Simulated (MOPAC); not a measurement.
# One shape, several levels: CH5BN2O (SMILES NB/N=C/O)

Aim: a comparison of 6 runs (AM1, MNDO, PM3, PM6, PM6-D3H4, PM7) of CH5BN2O. 

Program for the calculation: MOPAC 23.2.5.

4 further runs of the same task are left out: 3 that didn't finish, 1 set aside as unsound or not needed.

**1. The structure to begin with**

CH5BN2O: 10 atoms, total charge 0, spin state singlet. As SMILES, `NB/N=C/O`. The shape is that of a GFN2-xTB optimisation. This is one conformer, not always the lowest.

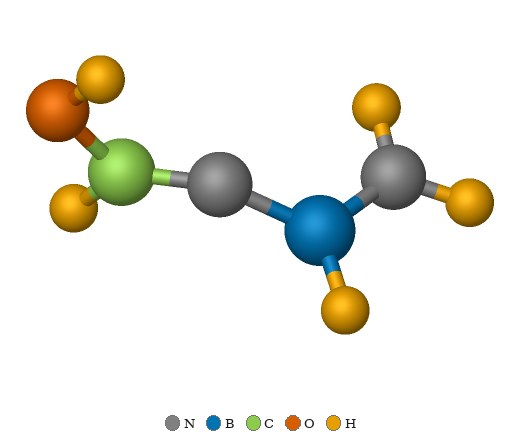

Viewed from a chosen angle; nitrogen grey, boron blue, carbon green, oxygen orange, hydrogen amber.

**2. Energy and forces at AM1 (run 1)**

Contents of calc.mop:

```
AM1 DISP GRADIENTS BONDS 1SCF AUX(PRECISION=6) THREADS=1
gradient of CH5BN2O

N -1.738950 1 -0.751050 1 0.522780 1
B -0.553110 1 -0.930320 1 -0.195690 1
N 0.386280 1 0.093740 1 -0.285440 1
C 1.406990 1 0.682630 1 0.090580 1
O 1.918820 1 1.756820 1 -0.534860 1
H -1.943220 1 0.074690 1 1.058120 1
H -2.489680 1 -1.416880 1 0.517610 1
H -0.383890 1 -1.905800 1 -0.825710 1
H 2.025590 1 0.426510 1 0.957340 1
H 1.371170 1 1.969670 1 -1.304720 1
```

Launch:

```console
$ mopac calc.mop
```

calc.out:

```text
MOPAC v23.2.5
AM1 CALCULATION RESULTS
[...]
           Empirical Formula: C H5 N2 O B  =    10 atoms
      MOLECULAR POINT GROUP   :   C1
[...]
     SCF FIELD WAS ACHIEVED
[...]
                              SUM =        -66.57668 KCAL/MOL = FINAL HEAT OF FORMATION
          TOTAL ENERGY            =      -1002.29203 EV
          ELECTRONIC ENERGY       =      -2958.98219 EV
          CORE-CORE REPULSION     =       1956.69016 EV
          COSMO AREA              =        112.20 SQUARE ANGSTROMS
          COSMO VOLUME            =         92.29 CUBIC ANGSTROMS
          GRADIENT NORM           =        117.75528          =       37.23749 PER ATOM
          IONIZATION POTENTIAL    =          9.589252 EV
          HOMO LUMO ENERGIES (EV) =         -9.589  1.657
          NO. OF FILLED LEVELS    =         14
          MOLECULAR WEIGHT        =         71.8733         POINT GROUP:  C1
[...]
                             CARTESIAN COORDINATES
   1    N       -1.738950000    -0.751050000     0.522780000
   2    B       -0.553110000    -0.930320000    -0.195690000
   3    N        0.386280000     0.093740000    -0.285440000
   4    C        1.406990000     0.682630000     0.090580000
   5    O        1.918820000     1.756820000    -0.534860000
   6    H       -1.943220000     0.074690000     1.058120000
   7    H       -2.489680000    -1.416880000     0.517610000
   8    H       -0.383890000    -1.905800000    -0.825710000
   9    H        2.025590000     0.426510000     0.957340000
  10    H        1.371170000     1.969670000    -1.304720000
           Empirical Formula: C H5 N2 O B  =    10 atoms
[...]
              NET ATOMIC CHARGES AND DIPOLE CONTRIBUTIONS
  ATOM NO.   TYPE          CHARGE      No. of ELECS.   s-Pop       p-Pop
    1          N          -0.451600        5.4516     1.45902     3.99258
    2          B           0.234782        2.7652     1.12095     1.64427
    3          N          -0.469781        5.4698     1.53870     3.93108
    4          C           0.195150        3.8048     1.20961     2.59524
    5          O          -0.287114        6.2871     1.85972     4.42739
    6          H           0.187853        0.8121     0.81215
    7          H           0.203250        0.7968     0.79675
    8          H           0.020352        0.9796     0.97965
    9          H           0.139417        0.8606     0.86058
   10          H           0.227690        0.7723     0.77231
 DIPOLE           X         Y         Z       TOTAL
 POINT-CHG.    -0.416    -0.477     0.705     0.948
 HYBRID        -0.613     0.187     0.161     0.661
 SUM           -1.029    -0.290     0.867     1.376
[...]
 * JOB ENDED NORMALLY *
[...]
```

It took 0.04 s on 1 thread of Intel Xeon 6975P-C (Granite Rapids), shared host.

**3. Energy and forces at MNDO (run 2)**

Contents of ch5bn2o.mop:

```
MNDO 1SCF BONDS DISP GRADIENTS AUX(PRECISION=6) THREADS=1
CH5BN2O

N -1.738950 1 -0.751050 1 0.522780 1
B -0.553110 1 -0.930320 1 -0.195690 1
N 0.386280 1 0.093740 1 -0.285440 1
C 1.406990 1 0.682630 1 0.090580 1
O 1.918820 1 1.756820 1 -0.534860 1
H -1.943220 1 0.074690 1 1.058120 1
H -2.489680 1 -1.416880 1 0.517610 1
H -0.383890 1 -1.905800 1 -0.825710 1
H 2.025590 1 0.426510 1 0.957340 1
H 1.371170 1 1.969670 1 -1.304720 1
```

Launch:

```console
$ mopac ch5bn2o.mop
```

ch5bn2o.out:

```text
MOPAC v23.2.5
MNDO CALCULATION RESULTS
[...]
           Empirical Formula: C H5 N2 O B  =    10 atoms
      MOLECULAR POINT GROUP   :   C1
[...]
     SCF FIELD WAS ACHIEVED
[...]
                              SUM =        -69.61232 KCAL/MOL = FINAL HEAT OF FORMATION
          TOTAL ENERGY            =      -1007.34231 EV
          ELECTRONIC ENERGY       =      -2972.58309 EV
          CORE-CORE REPULSION     =       1965.24077 EV
          COSMO AREA              =        112.20 SQUARE ANGSTROMS
          COSMO VOLUME            =         92.29 CUBIC ANGSTROMS
          GRADIENT NORM           =        119.30693          =       37.72816 PER ATOM
          IONIZATION POTENTIAL    =          9.872410 EV
          HOMO LUMO ENERGIES (EV) =         -9.872  1.438
          NO. OF FILLED LEVELS    =         14
          MOLECULAR WEIGHT        =         71.8733         POINT GROUP:  C1
[...]
                             CARTESIAN COORDINATES
   1    N       -1.738950000    -0.751050000     0.522780000
   2    B       -0.553110000    -0.930320000    -0.195690000
   3    N        0.386280000     0.093740000    -0.285440000
   4    C        1.406990000     0.682630000     0.090580000
   5    O        1.918820000     1.756820000    -0.534860000
   6    H       -1.943220000     0.074690000     1.058120000
   7    H       -2.489680000    -1.416880000     0.517610000
   8    H       -0.383890000    -1.905800000    -0.825710000
   9    H        2.025590000     0.426510000     0.957340000
  10    H        1.371170000     1.969670000    -1.304720000
           Empirical Formula: C H5 N2 O B  =    10 atoms
[...]
              NET ATOMIC CHARGES AND DIPOLE CONTRIBUTIONS
  ATOM NO.   TYPE          CHARGE      No. of ELECS.   s-Pop       p-Pop
    1          N          -0.319127        5.3191     1.42986     3.88927
    2          B           0.113392        2.8866     1.09890     1.78771
    3          N          -0.445880        5.4459     1.50152     3.94436
    4          C           0.325661        3.6743     1.19041     2.48393
    5          O          -0.271792        6.2718     1.81844     4.45335
    6          H           0.154793        0.8452     0.84521
    7          H           0.168200        0.8318     0.83180
    8          H           0.003701        0.9963     0.99630
    9          H           0.068818        0.9312     0.93118
   10          H           0.202236        0.7978     0.79776
 DIPOLE           X         Y         Z       TOTAL
 POINT-CHG.    -0.229     0.149     0.783     0.829
 HYBRID        -0.663     0.072     0.157     0.685
 SUM           -0.892     0.222     0.939     1.314
[...]
 * JOB ENDED NORMALLY *
[...]
```

It took 0.04 s on 1 thread of Intel Xeon 6975P-C (Granite Rapids), shared host.

**4. Energy and forces at PM3 (run 3)**

Contents of job.mop:

```
DISP BONDS GRADIENTS 1SCF PM3 AUX(PRECISION=6) T=10M THREADS=1
CH5BN2O gradient

N     -1.738950 +1    -0.751050 +1     0.522780 +1
B     -0.553110 +1    -0.930320 +1    -0.195690 +1
N      0.386280 +1     0.093740 +1    -0.285440 +1
C      1.406990 +1     0.682630 +1     0.090580 +1
O      1.918820 +1     1.756820 +1    -0.534860 +1
H     -1.943220 +1     0.074690 +1     1.058120 +1
H     -2.489680 +1    -1.416880 +1     0.517610 +1
H     -0.383890 +1    -1.905800 +1    -0.825710 +1
H      2.025590 +1     0.426510 +1     0.957340 +1
H      1.371170 +1     1.969670 +1    -1.304720 +1
```

Launch:

```console
$ mopac job.mop
```

job.out:

```text
MOPAC v23.2.5
PM3 CALCULATION RESULTS
[...]
           Empirical Formula: C H5 N2 O B  =    10 atoms
      MOLECULAR POINT GROUP   :   C1
[...]
     SCF FIELD WAS ACHIEVED
[...]
                              SUM =        -58.92392 KCAL/MOL = FINAL HEAT OF FORMATION
          TOTAL ENERGY            =       -910.71898 EV
          ELECTRONIC ENERGY       =      -2880.36100 EV
          CORE-CORE REPULSION     =       1969.64202 EV
          COSMO AREA              =        112.20 SQUARE ANGSTROMS
          COSMO VOLUME            =         92.29 CUBIC ANGSTROMS
          GRADIENT NORM           =        124.94823          =       39.51210 PER ATOM
          IONIZATION POTENTIAL    =          8.867174 EV
          HOMO LUMO ENERGIES (EV) =         -8.867  1.338
          NO. OF FILLED LEVELS    =         14
          MOLECULAR WEIGHT        =         71.8733         POINT GROUP:  C1
[...]
                             CARTESIAN COORDINATES
   1    N       -1.738950000    -0.751050000     0.522780000
   2    B       -0.553110000    -0.930320000    -0.195690000
   3    N        0.386280000     0.093740000    -0.285440000
   4    C        1.406990000     0.682630000     0.090580000
   5    O        1.918820000     1.756820000    -0.534860000
   6    H       -1.943220000     0.074690000     1.058120000
   7    H       -2.489680000    -1.416880000     0.517610000
   8    H       -0.383890000    -1.905800000    -0.825710000
   9    H        2.025590000     0.426510000     0.957340000
  10    H        1.371170000     1.969670000    -1.304720000
           Empirical Formula: C H5 N2 O B  =    10 atoms
[...]
              NET ATOMIC CHARGES AND DIPOLE CONTRIBUTIONS
  ATOM NO.   TYPE          CHARGE      No. of ELECS.   s-Pop       p-Pop
    1          N           0.267778        4.7322     1.20937     3.52286
    2          B          -0.409244        3.4092     0.98176     2.42748
    3          N          -0.035016        5.0350     1.37236     3.66266
    4          C           0.056752        3.9432     1.18215     2.76110
    5          O          -0.270633        6.2706     1.80077     4.46986
    6          H           0.002065        0.9979     0.99794
    7          H           0.020088        0.9799     0.97991
    8          H           0.063305        0.9367     0.93670
    9          H           0.106944        0.8931     0.89306
   10          H           0.197962        0.8020     0.80204
 DIPOLE           X         Y         Z       TOTAL
 POINT-CHG.    -1.357     0.126     0.886     1.625
 HYBRID        -0.395     0.174     0.226     0.488
 SUM           -1.752     0.300     1.111     2.097
[...]
 * JOB ENDED NORMALLY *
[...]
```

It took 0.04 s on 1 thread of Intel Xeon 6975P-C (Granite Rapids), shared host.

Runs 4 to 5 aren't shown in full; the table further down has their settings and results.

**5. Energy and forces at PM7 (run 6)**

Contents of job.mop:

```
PM7 1SCF DISP GRADIENTS BONDS AUX(PRECISION=9) THREADS=1
CH5BN2O, PM7

N -1.738950 1 -0.751050 1 0.522780 1
B -0.553110 1 -0.930320 1 -0.195690 1
N 0.386280 1 0.093740 1 -0.285440 1
C 1.406990 1 0.682630 1 0.090580 1
O 1.918820 1 1.756820 1 -0.534860 1
H -1.943220 1 0.074690 1 1.058120 1
H -2.489680 1 -1.416880 1 0.517610 1
H -0.383890 1 -1.905800 1 -0.825710 1
H 2.025590 1 0.426510 1 0.957340 1
H 1.371170 1 1.969670 1 -1.304720 1
```

Launch:

```console
$ mopac job.mop
```

job.out:

```text
MOPAC v23.2.5
PM7 CALCULATION RESULTS
[...]
           Empirical Formula: C H5 N2 O B  =    10 atoms
      MOLECULAR POINT GROUP   :   C1
[...]
     SCF FIELD WAS ACHIEVED
[...]
                              SUM =        -70.73009 KCAL/MOL = FINAL HEAT OF FORMATION
          TOTAL ENERGY            =       -916.18827 EV
          ELECTRONIC ENERGY       =      -2812.86499 EV
          CORE-CORE REPULSION     =       1896.67672 EV
          COSMO AREA              =        112.20 SQUARE ANGSTROMS
          COSMO VOLUME            =         92.29 CUBIC ANGSTROMS
          GRADIENT NORM           =         77.04507          =       24.36379 PER ATOM
          IONIZATION POTENTIAL    =          9.336009 EV
          HOMO LUMO ENERGIES (EV) =         -9.336  0.366
          NO. OF FILLED LEVELS    =         14
          MOLECULAR WEIGHT        =         71.8733         POINT GROUP:  C1
[...]
                             CARTESIAN COORDINATES
   1    N       -1.738950000    -0.751050000     0.522780000
   2    B       -0.553110000    -0.930320000    -0.195690000
   3    N        0.386280000     0.093740000    -0.285440000
   4    C        1.406990000     0.682630000     0.090580000
   5    O        1.918820000     1.756820000    -0.534860000
   6    H       -1.943220000     0.074690000     1.058120000
   7    H       -2.489680000    -1.416880000     0.517610000
   8    H       -0.383890000    -1.905800000    -0.825710000
   9    H        2.025590000     0.426510000     0.957340000
  10    H        1.371170000     1.969670000    -1.304720000
           Empirical Formula: C H5 N2 O B  =    10 atoms
[...]
              NET ATOMIC CHARGES AND DIPOLE CONTRIBUTIONS
  ATOM NO.   TYPE          CHARGE      No. of ELECS.   s-Pop       p-Pop
    1          N          -0.559051        5.5591     1.52043     4.03863
    2          B           0.123818        2.8762     0.65884     2.21734
    3          N          -0.551410        5.5514     1.60494     3.94647
    4          C           0.354001        3.6460     1.07708     2.56892
    5          O          -0.500452        6.5005     1.83728     4.66317
    6          H           0.268307        0.7317     0.73169
    7          H           0.271762        0.7282     0.72824
    8          H           0.100933        0.8991     0.89907
    9          H           0.159066        0.8409     0.84093
   10          H           0.333026        0.6670     0.66697
 DIPOLE           X         Y         Z       TOTAL
 POINT-CHG.    -1.102    -1.048     0.959     1.798
 HYBRID        -0.513     0.794     0.218     0.970
 SUM           -1.615    -0.254     1.177     2.014
[...]
 * JOB ENDED NORMALLY *
[...]
```

Run time: 0.04 s. Hardware: 1 thread of Intel Xeon 6975P-C (Granite Rapids), shared host.

**6. The series**

```tsv
run	level	heat of formation (kcal/mol)	dipole moment (D)	HOMO energy (eV)	LUMO energy (eV)	wall time
1	AM1	-66.58	1.38	-9.59	1.66	0.04 s
2	MNDO	-69.61	1.31	-9.87	1.44	0.04 s
3	PM3	-58.92	2.10	-8.87	1.34	0.04 s
4	PM6	-57.14	1.82	-9.39	1.06	0.04 s
5	PM6-D3H4	-54.98	1.82	-9.39	1.06	0.04 s
6	PM7	-70.73	2.01	-9.34	0.37	0.04 s
```

**7. Outcome**

```
                                        quantity           value
                             run 6: total energy    -33.66930 Eh
                            run 6: dipole moment          2.01 D
                              run 6: HOMO energy        -9.34 eV
                              run 6: LUMO energy         0.37 eV
                            run 6: HOMO–LUMO gap         9.70 eV
                        run 6: dispersion energy    -2.35 kJ/mol
run 6: heat of formation at this unrelaxed shape  -70.7 kcal/mol
                 run 6: largest force on an atom      2.158 eV/Å
```

In words: The dipole moment (its size) runs from 1.31 D (MNDO) to 2.10 D (PM3). The HOMO–LUMO gap runs from 9.70 eV (PM7) to 11.31 eV (MNDO). Force-field and semi-empirical energies have zeros of their own, so their totals don't compare. All runs together took 0.24 s, the longest 0.04 s.
